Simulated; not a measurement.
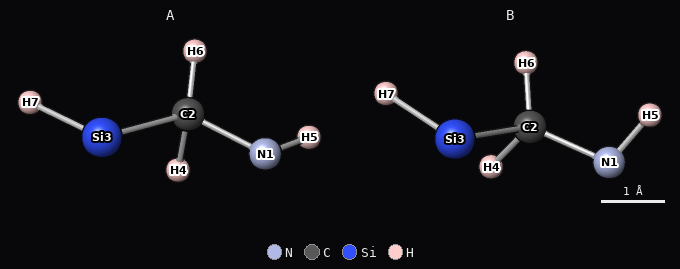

Two geometries of CH₄NSi (multiplicity 2), drawn at one scale. One is the start of a relaxation, the other its converged end. A ball-and-stick model, seen at a tilt.

Method: UKS PBE0/6-31G* in the program. Set-up: collinear spin; force threshold 0.02 eV/Å; at most 50 steps.

Q: Which one is relaxed?

A: Structure B is the relaxed one. The run was meant to prepare an end point of a later path (hydrogen shift) calculation, from a guessed geometry; whether the relaxed structure still is that end point isn't judged here. The energy falls by 1.318 eV in 8 accepted moves (10 points after the start). The largest force component goes from 2.9 to 0.013 eV/Å. The line search rejected the trial steps at points 5, 9 of the run, counted from 0. The largest move after the best rigid fit is that of H5, 0.80 Å. Largest moves by element: H 0.80 Å, C 0.32 Å, Si 0.26 Å, N 0.24 Å. Some distances before and after: C2–Si3 1.820 → 1.948 Å, Si3–H7 1.487 → 1.535 Å, C2–H4 1.090 → 1.115 Å, N1–H5 1.009 → 1.026 Å. Among the angles between lasting bonds that change: N1–C2–H4 78.8° → 110.3°, H4–C2–H6 125.5° → 106.5°, C2–Si3–H7 101.2° → 90.0°. Among other motions, groups turn about N1–C2 by about 70°.

The PBE0/6-31G* relaxation behind this (7 atoms in its input) took 34 s (wall time) on one thread of Arm Neoverse V2, with a peak memory of 0.14 GiB. Command: `dft run input.yaml --threads 1 --pin off --max-ram 2048MiB --backend cpu --events-out ev --progress --plain --runs-dir out`. The host was shared with other jobs. The program was a development build.
